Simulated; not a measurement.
# What other settings do to the phonons of NaI(001) slab, 2 layers

Which inputs matter for the phonons of NaI(001) slab, 2 layers, and which break the run?

Calculated with an electronic-structure code; DFT PBE, scalar-relativistic, plane waves, PAW.

## (1) Set-up

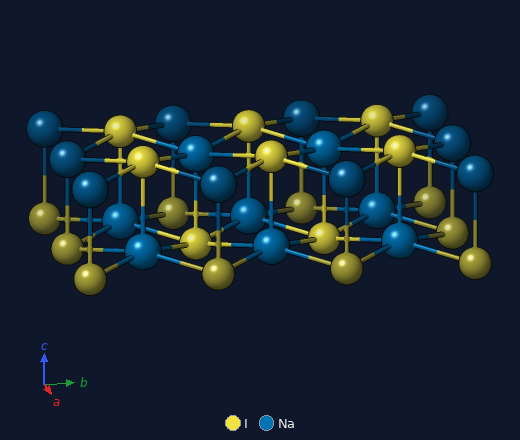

The cell as given, slightly off an axis (iodine yellow, sodium blue). 1×2×1 cells are drawn. Some periodic images of atoms are drawn too.

The cell holds 4 atoms: 2 I and 2 Na. Its edges and angles: a = 4.505 Å, b = 4.505 Å, c = 30.270 Å, α = 90.0°, β = 90.0°, γ = 90.0°. Vacuum lies along c.

## (2) Modes at Γ

The cell comes from relaxations at this level that are not shown. The zone centre comes first: it holds the modes that light can see, as far as symmetry allows. The response to a homogeneous field gives the Born charges and the dielectric tensor.

input.yaml reads:

```yaml
crystal:
  lattice:
    - [3.1852101154, 3.1852101154, 0.0]
    - [-3.1852101154, 3.1852101154, 0.0]
    - [0.0, 0.0, 30.2699722]
  atoms:
    - { symbol: I, position: [0.5, 0.5, 0.2096104864] }
    - { symbol: I, position: [0.0, 0.0, 0.3267296164] }
    - { symbol: Na, position: [0.0, 0.0, 0.2212997027] }
    - { symbol: Na, position: [0.5, 0.5, 0.3150404001] }
  periodic: [true, true, false]
kpoints:
  mp_grid: { grid: [4, 4, 1] }
hamiltonian:
  xc: pbe
scf:
  occupations: { method: fixed }
output:
  eigenvalues: true
phonons:
  method: dfpt
  dielectric: true
```

Run with:

```sh
$ dft run input.yaml --threads 8 --pin off --max-ram 14336MiB --backend cpu --events-out ev --progress --plain --runs-dir out
```

Numbers of over 12 decimals in the logs are rounded to 6 here.

The log of the run:

```text
Warning: phonons.dielectric: true without phonons.rigid_motions: the static dielectric tensor ε⁰ will be withheld (ε∞, Z* and the rows of modes are given); for a crystal or a slab, whose only rigid motions are the translations, set phonons.rigid_motions: translations
Warning: crystal.symmetry: narrowed to the stabiliser of the run's FFT grids — unitary ops 16 → 8. A phonons.method: dfpt run fills in the rows of the dynamical matrix that it does not solve by its symmetry operations, which is exact only for operations that map its FFT grids onto themselves: filled in by any other, the frequencies could depend on the order in which like atoms are typed, or, by more than the grids' own error, on where the crystal sits among the grids' points. Excluded: 8 operations. The run can therefore solve more perturbations, solve them on more k-points, or both, and cost more. [rest of the remark cut]
Engine: dft, aarch64-unknown-linux-gnu
Pseudopotentials: kind: paw
Pseudopotential: I, paw, valence charge 17, recommended cutoff 420 eV (normal), I.paw
Pseudopotential: Na, paw, valence charge 9, recommended cutoff 420 eV (normal), Na.paw
Functional definition: PBE
  parameter kappa = 0.804
  parameter beta = 0.066725
  exchange = pbe_x(kappa = kappa, mu = beta*pi^2/3)
  correlation = pbe_c(beta = beta)
Crystal: 4 atoms, lattice volume = 614.212 Å³
Basis set: ecut = 420 eV, 12029 PW (Γ), exchange–correlation on 64×64×432 points (8 copies of the dense FFT grid, shifted against one another)
Bands: 32, of which v1, the nominal top of the filled ones, is band 26 counted from 1 (25 counted from 0)
Symmetry: 16 space group operations
k-points: 7 of 16 (irreducible under 2 space group operations, time reversal used)
Non-local potential: I, projectors of the file, l = 0: 2, l = 1: 2, l = 2: 2, l = 3: 2
Non-local potential: Na, projectors of the file, l = 0: 3, l = 1: 2, l = 2: 1
PAW form: soft (Blöchl's): semilocal exchange-correlation on the pseudo side does not see the compensation charge
PAW one-centre angular grid: I, 590 points (default); XC on 64 Gauss nodes
PAW one-centre angular grid: Na, 110 points (default); XC on 64 Gauss nodes
Initial density: superposition of atomic densities (neutral atoms: chi_scale 0, normalization atom), corrected by the library's trained network
Initial wavefunctions: pseudopotential atomic-orbital guess
Functional: x = pbe(κ = 0.804, μ = 0.219515), c = pbe(β = 0.066725)
SCF iter   1: F=—  HF=-18003.569202 eV  |F-HF|=—  |Δ(HF+E_count)|=         —  Δρ=2.72e-4  dr2=8.01e-4  ethr=1.77e-3  ⟨swp⟩=8.0  Hψ=944  notcnv=0  defer=28
preconditioner: auto → Resta (q_TF=auto, 1.808 Å⁻¹)  ε∞=1.4  [insulator: Δε(μ)=3.928 eV  Ē_g=9.555 eV  n_scr=60 (ndim 8)  ℏωp=6.0 eV  f_vac=0.755  ε∞_Penn≈1.4  vacuum switching on, ρ_ref=6.6e-3 e/Å³]
SCF iter   2: F=—  HF=-18003.569537 eV  |F-HF|=—  |Δ(HF+E_count)|=   3.36e-4  Δρ=1.77e-4  dr2=4.73e-4  ethr=1.54e-6  ⟨swp⟩=5.0  Hψ=611  notcnv=0  defer=28
SCF iter   3: F=—  HF=-18003.570734 eV  |F-HF|=—  |Δ(HF+E_count)|=   1.20e-3  Δρ=2.22e-4  dr2=1.22e-3  ethr=9.10e-7  ⟨swp⟩=4.4  Hψ=461  notcnv=0  defer=28  recentre
SCF iter   4: F=—  HF=-18003.570403 eV  |F-HF|=—  |Δ(HF+E_count)|=   3.31e-4  Δρ=7.30e-5  dr2=1.21e-4  ethr=9.10e-7  ⟨swp⟩=3.4  Hψ=381  notcnv=0  defer=28
SCF iter   5: F=—  HF=-18003.570376 eV  |F-HF|=—  |Δ(HF+E_count)|=   2.65e-5  Δρ=2.45e-5  dr2=1.25e-5  ethr=2.33e-7  ⟨swp⟩=2.0  Hψ=257  notcnv=0  defer=28
SCF iter   6: F=—  HF=-18003.570374 eV  |F-HF|=—  |Δ(HF+E_count)|=   1.97e-6  Δρ=4.20e-6  dr2=3.14e-7  ethr=2.40e-8  ⟨swp⟩=3.0  Hψ=317  notcnv=0  defer=28
SCF iter   7: F=—  HF=-18003.570463 eV  |F-HF|=—  |Δ(HF+E_count)|=   8.85e-5  Δρ=5.29e-7  dr2=3.31e-9  ethr=6.04e-10  ⟨swp⟩=3.9  Hψ=481  notcnv=0  defer=28
SCF iter   8: F=—  HF=-18003.570463 eV  |F-HF|=—  |Δ(HF+E_count)|=   2.35e-8  Δρ=1.49e-7  dr2=5.63e-10  ethr=6.36e-12  ⟨swp⟩=3.9  Hψ=437  notcnv=0  defer=28
iter 9 met the thresholds in force, and the SCF goes on: an eigenvalue changes by 1.28 meV, over its tolerance of 1.00 meV (output.eigenvalues, Limitations)
SCF iter   9: F=-18003.570463 eV  HF=-18003.570463 eV  |F-HF|=4.73e-10  |Δ(HF+E_count)|=   3.14e-9  Δρ=1.71e-8  dr2=1.68e-12  ethr=1.00e-12  ⟨swp⟩=29.4  Hψ=2189  notcnv=0
SCF iter  10: F=-18003.570463 eV  HF=-18003.570463 eV  |F-HF|=3.64e-12  |Δ(HF+E_count)|=  5.17e-10  Δρ=4.68e-9  dr2=8.83e-14  ethr=1.00e-12  ⟨swp⟩=5.9  Hψ=984  notcnv=0
SCF 1 converged in 10 iterations: F = -18003.570463 eV  dr2 = 8.83e-14
  greatest PAW one-centre occupation: 0.999 electrons in one spin orbital (limit 2), on the Na atom at site 3 (counted from 0), in its partial waves of l = 0
NSCF: frozen V_eff on 6 k-points
NSCF: frozen V_eff on 6 k-points
DFPT response loops at q = (0, 0, 0) (fractional): preconditioner auto → none (the input reference at scf.mixing.eps_inf says where Resta's filter doesn't serve); β = 0.50; Anderson in place of MSR1
DFPT response loops at Γ: preconditioner auto → none (the input reference at scf.mixing.eps_inf says where Resta's filter doesn't serve); β = 0.50; Broyden in place of MSR1
── the response to a field inside a basis, on 6×6×1 k-points: an SCF that follows is theirs, and a resumed run solves both again ──
Bands: 27, of which v1, the nominal top of the filled ones, is band 26 counted from 1 (25 counted from 0)
k-points: 6 of 36 (irreducible under 8 space group operations)
Initial density: handed on by an earlier stage of this run
Initial wavefunctions: pseudopotential atomic-orbital guess (no wavefunctions were taken with the density)
Eigensolver: Dense (6 Hₖ)
SCF iter   1: F=—  HF=-18003.564025 eV  |F-HF|=—  |Δ(HF+E_count)|=         —  Δρ=5.65e-5  dr2=2.49e-5  ethr=1.00e-1
preconditioner: auto → Resta (q_TF=auto, 1.808 Å⁻¹)  ε∞=1.5  [insulator: Δε(μ)=4.313 eV  Ē_g=8.402 eV  n_scr=60 (ndim 8)  ℏωp=6.0 eV  f_vac=0.755  ε∞_Penn≈1.5  vacuum switching on, ρ_ref=5.1e-3 e/Å³]
SCF iter   2: F=—  HF=-18003.564026 eV  |F-HF|=—  |Δ(HF+E_count)|=   6.48e-7  Δρ=2.67e-5  dr2=3.24e-6  ethr=4.78e-8
SCF iter   3: F=—  HF=-18003.564028 eV  |F-HF|=—  |Δ(HF+E_count)|=   2.27e-6  Δρ=6.94e-6  dr2=2.31e-7  ethr=6.22e-9
SCF iter   4: F=-18003.564029 eV  HF=-18003.564029 eV  |F-HF|=7.50e-9  |Δ(HF+E_count)|=   2.72e-7  Δρ=1.30e-6  dr2=1.63e-8  ethr=4.44e-10
SCF 1 converged in 4 iterations: F = -18003.564029 eV  dr2 = 1.63e-8
  greatest PAW one-centre occupation: 0.999 electrons in one spin orbital (limit 2), on the Na atom at site 2 (counted from 0), in its partial waves of l = 0
DFPT response loops at Γ: mixed as the last ones told, above
SCF converged after 10 iterations
an eigenvalue changed by more than its tolerance at an iteration that met the thresholds in force, so the SCF went on 1 time: the last check found none over its tolerance
Free energy (F): -18003.570463 eV
Harris-Foulkes:  -18003.570463 eV  (|F-HF|=3.64e-12)
Internal energy: -18003.570463 eV  (E = F + TS)
E sigma→0 (E₀):  -18003.570463 eV
Fermi energy:    -6.185375 eV
--- Per-component energies (eV) ---
  E_band       = -1700.558707
  E_kinetic    = 619.013958
  E_local      = -74138.761374  (includes V_loc(G=0)·N_el)
  E_nonlocal   = 49.898687
  E_hartree    = 36521.452153
  E_xc         = -334.175586
  E_vxc        = -357.465401  (∫ρ·V_xc dr)
  E_paw        = -10160.693221  (= ΣΔE_a)
  E_vpaw       = -916.148775  (= ΣTr[D̂ρ^β])
  E_aug_tail   = -0.000083  (compensation charges beyond the density's cutoff)
  E_ewald      = 29439.695002
  E_smearing   = -0.000000  (= −TS)
  E_closure    = 0.000000  (closes the sum)
  Σ components = -18003.570463   (vs F -18003.570463, Δ=0.00e0)
--- Band table (eV; the first three rows and the last of 7) ---
  k-point 0: bands = [... 22 lower, -6.4811, -6.4811, -6.2095, -6.2095, -2.2662, -1.4715 (-1.4714°), -0.3759 (-0.3823°), -0.1070 (-0.1368°), ... 2 higher]
  k-point 1: bands = [... 22 lower, -6.8299, -6.3940, -6.3839, -6.1854, -1.3187 (-1.3187°), -0.9506 (-0.9507°), 0.0299 (0.0268°), 0.1992 (0.1897°), ... 2 higher]
  k-point 2: bands = [... 22 lower, -6.6178, -6.6178, -6.2214, -6.2214, -0.6312, -0.6312, 0.3887, 0.3887, ... 2 higher]
  k-point 6: bands = [... 22 lower, -7.1992, -7.1992, -6.5718, -6.5718, -1.2878, -1.2878, 0.0360, 0.0360, ... 2 higher]
  ° read free of the cell's end (the report's vacuum.weakly_bound_levels)
--- Phonons (Γ-DFPT): 8 representative perturbations + reference (Σ response iterations 67) ---
  ASR residual: 5.965e-4 → 0.000e0 eV/Å²; symmetrization residual: 1.157e-5 eV/Å²
  The last average, over the group as it would stand without the narrowing to the FFT grids, took up to 6.049e-5 eV/Å² of the zone centre's force constants
  ASR residual per site (eV/Å²): 2.28e-4 6.40e-5 1.76e-4 5.97e-4
  Γ frequencies (cm⁻¹): 0.00 0.00 0.00 33.12 33.12 55.99 108.86 118.81 118.81 122.40 122.40 143.54
  ε∞ (high-frequency dielectric tensor):
        1.524038     0.000000     0.000000
        0.000000     1.524038     0.000000
        0.000000     0.000000     1.163938
  α∞ (the layer's polarisability for a field applied outside it; Å, Gaussian; ε∞ is over the cell's 30.270 Å):
        1.262306     0.000000     0.000000
        0.000000     1.262306     0.000000
        0.000000     0.000000     0.394894
  ε⁰ (static dielectric tensor): not given — the deck does not say what the cell's rigid motions are, and on a molecule in a box or a wire the rigid rotations would enter the sum over the modes at Γ. For a crystal or a slab, whose only rigid motions are the translations, set phonons.rigid_motions: translations.
  Born effective charges Z* (e; rows j = field, columns β = displacement):
    site 0:
        -1.24906    0.00000   -0.00000
        -0.00000   -1.24906   -0.00000
         0.00000   -0.00000   -0.31661
    site 1:
        -1.24906   -0.00000    0.00000
         0.00000   -1.24906   -0.00000
        -0.00000   -0.00000   -0.31661
    site 2:
         1.24906   -0.00000   -0.00000
        -0.00000    1.24906    0.00000
         0.00000    0.00000    0.31661
    site 3:
         1.24906    0.00000    0.00000
        -0.00000    1.24906    0.00000
        -0.00000    0.00000    0.31661
  Z* charge neutrality: 8.303e-3 e pre-enforcement
  solved inside a basis spanned on kpoints, on 6×6×1 k-points, its susceptibility summed on 8×8×1: ε∞ is read to err by 3.0e-3, Z* by 2.2e-2 e (field_mesh: kpoints solves on kpoints); Z* is corrected for what the basis lacks
  optical modes at Γ without the LO–TO term, one row a degenerate level:
      ω (cm⁻¹)  modes    IR ((D/Å)²/amu)
         33.12      2             0.0000
         55.99      1             0.0000
        108.86      1             0.0000
        118.81      2             7.3971
        122.40      2             0.0000
        143.54      1             0.2376
```

It took 64 s on 8 threads of Arm Neoverse V1, shared host; peak memory 3.8 GiB; 7.4 min of CPU time.

The column dr2 measures how far the density is from self-consistency, as an energy; F and HF (Harris–Foulkes) agree once it is small.

A gap read on the k-mesh alone can miss the band edges.

Numbers from this step:

* gap on the k-mesh: 3.919 eV
* sum-rule residual before enforcement: 5.97e-4 eV/Å²
* miss of the charge sum rule: 0.008303 e
* estimated error of the dielectric tensor: 0.003012
* estimated error of the Born charges: 0.02158 e
* point group: 4/mmm
* area per atom: 5.073 Å²
* highest optical mode at the zone centre (no LO-TO term): 143.5 cm⁻¹
* lowest optical zone-centre mode: 33.12 cm⁻¹
* largest Born charge (third of the trace): -0.9383 e

Without the LO-TO term. Patterns of degenerate modes are one choice out of their space. The modes at Γ (shares of kinetic energy by element, %):

```tsv
mode	frequency (cm⁻¹)	symmetry	I %	Na %
1	0.0	acoustic	85	15
2	0.0	acoustic	85	15
3	0.0	acoustic	85	15
4	33.1	Eg	87	13
5	33.1	Eg	87	13
6	56.0	A1g	97	3
7	108.9	A1g	3	97
8	118.8	Eu	15	85
9	118.8	Eu	15	85
10	122.4	Eg	13	87
11	122.4	Eg	13	87
12	143.5	A2u	15	85
```

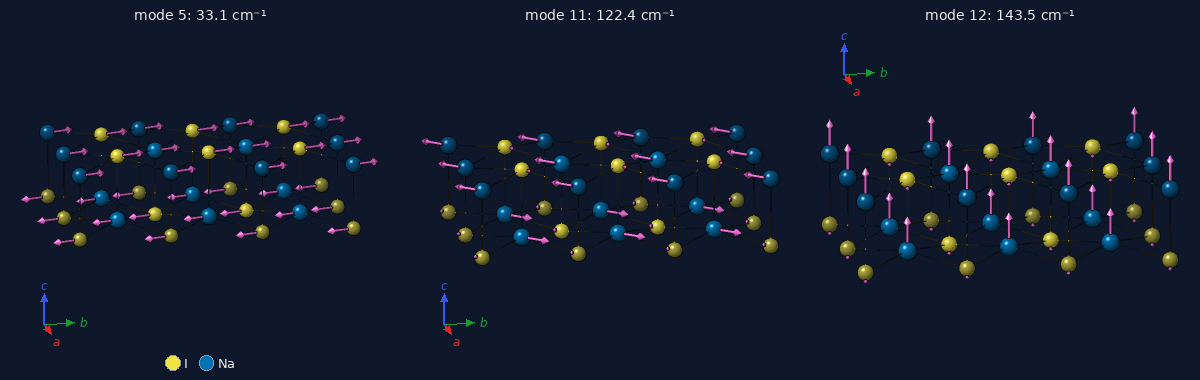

Displacement patterns of modes 5, 11 and 12 at Γ; arrows are exaggerated. 1×2×1 cells are drawn. Some periodic images of atoms are drawn too.

Before it was imposed, the acoustic sum rule was missed by 6.0e-4 eV/Å² and the charge sum rule by 0.0083 e. Small misses are needed for a sound result but don't prove that mesh and cutoff are converged. The lowest optical mode is real, 33.1 cm⁻¹.

## (3) Phonons on a q mesh

Stability and thermal properties need the whole zone. Linear response on a 2×2×1 q mesh gives force constants as far as a supercell of that size would, and the tensors from the zone-centre run are typed in so that the long-range dipole term is interpolated apart.

input.yaml, the sections that differ from step 2:

```yaml
phonons:
  method: dfpt
  qmesh: [2, 2, 1]
  temperatures: { t_max: 1000, t_step: 50 }
  qpath:
    path: [[0.0, 0.0, 0.0], [0.0, 0.5, 0.0], [0.5, 0.5, 0.0], [0.0, 0.0, 0.0]]
    npoints: 10
  isolated: true
  non_analytic_term:
    high_frequency_dielectric_tensor: [[1.524, 0.0, 0.0], [0.0, 1.524, 0.0], [0.0, 0.0, 1.1639]]
    born_effective_charges:
      - { species: I, tensor: [[-1.2491, 0.0, 0.0], [0.0, -1.2491, 0.0], [0.0, 0.0, -0.3166]] }
      - { species: I, tensor: [[-1.2491, 0.0, 0.0], [0.0, -1.2491, 0.0], [0.0, 0.0, -0.3166]] }
      - { species: Na, tensor: [[1.2491, 0.0, 0.0], [0.0, 1.2491, 0.0], [0.0, 0.0, 0.3166]] }
      - { species: Na, tensor: [[1.2491, 0.0, 0.0], [0.0, 1.2491, 0.0], [0.0, 0.0, 0.3166]] }
    source: "zone-centre run at this cell"
# crystal, kpoints, hamiltonian, scf, output: as in step 2
```

The log of the run:

```text
Warning: phonons: the dynamical matrix that this run interpolates holds no multipole term above the dipole-dipole one, and a site of this crystal is no centre of inversion, so its interpolated transverse optical and acoustic branches and sound speeds can stay off near Gamma, and the density of states and the thermodynamics with them. What a run solves at a wave vector of phonons.qpoints, Gamma apart, where the deck admits one, is free of this, and under fd what a larger phonons.supercell samples
[...]
Crystal: 4 atoms, lattice volume = 614.212 Å³
Basis set: ecut = 420 eV, 12029 PW (Γ), exchange–correlation on 64×64×432 points (8 copies of the dense FFT grid, shifted against one another)
Bands: 32, of which v1, the nominal top of the filled ones, is band 26 counted from 1 (25 counted from 0)
Symmetry: 16 space group operations
k-points: 6 of 16 (irreducible under 8 space group operations)
[...]
SCF iter   1: F=—  HF=-18003.568893 eV  |F-HF|=—  |Δ(HF+E_count)|=         —  Δρ=2.74e-4  dr2=8.22e-4  ethr=1.77e-3  ⟨swp⟩=7.8  Hψ=803  notcnv=0  defer=24
[...]
SCF iter  10: F=-18003.570463 eV  HF=-18003.570463 eV  |F-HF|=5.09e-11  |Δ(HF+E_count)|=  5.46e-10  Δρ=7.23e-9  dr2=2.58e-13  ethr=1.00e-12  ⟨swp⟩=28.0  Hψ=1749  notcnv=0
SCF 1 converged in 10 iterations: F = -18003.570463 eV  dr2 = 2.58e-13
[...]
NSCF: frozen V_eff on 6 k-points
[...]
SCF converged after 10 iterations
Free energy (F): -18003.570463 eV
[...]
Internal energy: -18003.570463 eV  (E = F + TS)
E sigma→0 (E₀):  -18003.570463 eV
Fermi energy:    -6.185375 eV
[...]
--- Band table (eV; the first three rows and the last of 6) ---
  k-point 0: bands = [... 22 lower, -6.4811, -6.4811, -6.2095, -6.2095, -2.2662, -1.4715 (-1.4714°), -0.3759 (-0.3823°), -0.1070 (-0.1368°), ... 2 higher]
  k-point 1: bands = [... 22 lower, -6.8299, -6.3940, -6.3839, -6.1854, -1.3187 (-1.3187°), -0.9506 (-0.9507°), 0.0299 (0.0268°), 0.1992 (0.1897°), ... 2 higher]
  k-point 2: bands = [... 22 lower, -6.6178, -6.6178, -6.2214, -6.2214, -0.6312, -0.6312, 0.3887, 0.3887, ... 2 higher]
  k-point 5: bands = [... 22 lower, -7.1992, -7.1992, -6.5718, -6.5718, -1.2878, -1.2878, 0.0360, 0.0360, ... 2 higher]
  ° read free of the cell's end (the report's vacuum.weakly_bound_levels)
[...]
ASR residual: 6.114e-4 → 0.000e0 eV/Å²; symmetrization residual: 1.158e-5 eV/Å²
[...]
ASR residual per site (eV/Å²): 2.23e-4 5.92e-5 1.90e-4 6.11e-4
[...]
--- Phonons (arbitrary-q DFPT): 3 irreducible q on the 2×2×1 mesh ---
  q = [0.0000, 0.0000, 0.0000] (star 1, of the zone-centre solve; hermiticity 1.51e-5, symmetrization 6.54e-12, taken by the last average 3.95e-5): -0.00 -0.00 0.00 33.12 33.12 55.99 108.86 118.81 118.81 122.40 122.40 143.54
  q = [0.0000, -0.5000, 0.0000] (star 2, 8 solved perturbations in 76 linear systems a pass and spin channel, the states on 9 of 16 k-point pairs; hermiticity 7.10e-6, symmetrization 1.81e-10, taken by the last average 3.18e-5): 35.38 35.38 45.80 45.80 75.68 75.68 102.18 102.18 115.16 115.16 166.59 166.59
[...]
sum rule: each row above includes the acoustic sum rule's correction from the zone centre's row sums; it moved no ω² by more than (2.69 cm⁻¹)²
  mesh force constants: q→R imaginary residual 5.47e-18; ASR residual 6.114e-4 → 0.000e0 eV/Å²; symmetrization residual 4.441e-16 eV/Å²
  interpolated dispersion: 31 rows × 12 modes
  density of states and harmonic sums: on the 14×14×1 q-mesh, interpolated from the force constants of a 2×2×1 supercell (with the dipole–dipole term of supplied tensors)
  largest difference from the sums on the solved wave vectors: F 2.09e-1 eV, S 2.71e-4 and C_V 6.15e-5 eV/K
  zero-point energy: 0.063646 eV/cell   skipped modes (ω ≤ 0): 4, of them read as no rigid motion or as one in doubt: 1 (2.041e-2 modes/cell left out, lowest -0.80 cm⁻¹)   left out of the sums: 2.98e-3 of the cell's modes: C_V's classical limit lies that fraction below 3 k_B per atom; for a crystal, a wire or a layer, F and S can be off by more, and a phonons.interpolated_qmesh denser along its periods is the remedy for the sampling
```

Elapsed: 1.8 min, on 8 threads; peak memory 4.1 GiB; 13 min of CPU time.

This step gave:

* sum-rule residual before enforcement: 6.11e-4 eV/Å²
* lowest frequency on the path: -1.732 cm⁻¹
* highest frequency on the path or at a solved wavevector: 166.6 cm⁻¹
* mean frequency: 85.2 cm⁻¹
* lowest mode on the q mesh (acoustic modes at Γ apart): 31.32 cm⁻¹
* zero-point energy per atom: 15.91 meV
* heat capacity at 300 K: 24.43 J/(mol atoms K)
* vibrational entropy at 300 K: 51.35 J/(mol atoms K)
* edges of the widest gap between branches, on path and mesh: 75.8, 96.8 cm⁻¹

Frequencies (cm⁻¹) solved at each irreducible wavevector; negative means imaginary. Frequencies by wavevector, by row:

```tsv
q in reciprocal lattice units	star	mode 1	mode 2	mode 3	mode 4	mode 10	mode 11	mode 12
0 0 0	1	0	0	0	33.1	122.4	122.4	143.5
0 -0.5 0	2	35.4	35.4	45.8	45.8	115.2	166.6	166.6
-0.5 -0.5 0	1	31.3	31.3	44.9	44.9	123.6	129.5	129.5
```

Symmetry leaves 3 wavevectors to solve. The lowest mode among them, the acoustic zeros apart, lies at q = (-0.5, -0.5, 0) and is real, 31.3 cm⁻¹.

(Part 1 of 2 ends here.)

[Logs are printed without paths, hosts, clocks, repeated set-up lines and the standing remarks that a program may print on its own settings, such as how far it seeks lower states.]

[Hosts, paths, dates, database ids (printed as entryN), source tags and the programs' standing remarks are cut or masked in the printed files.]
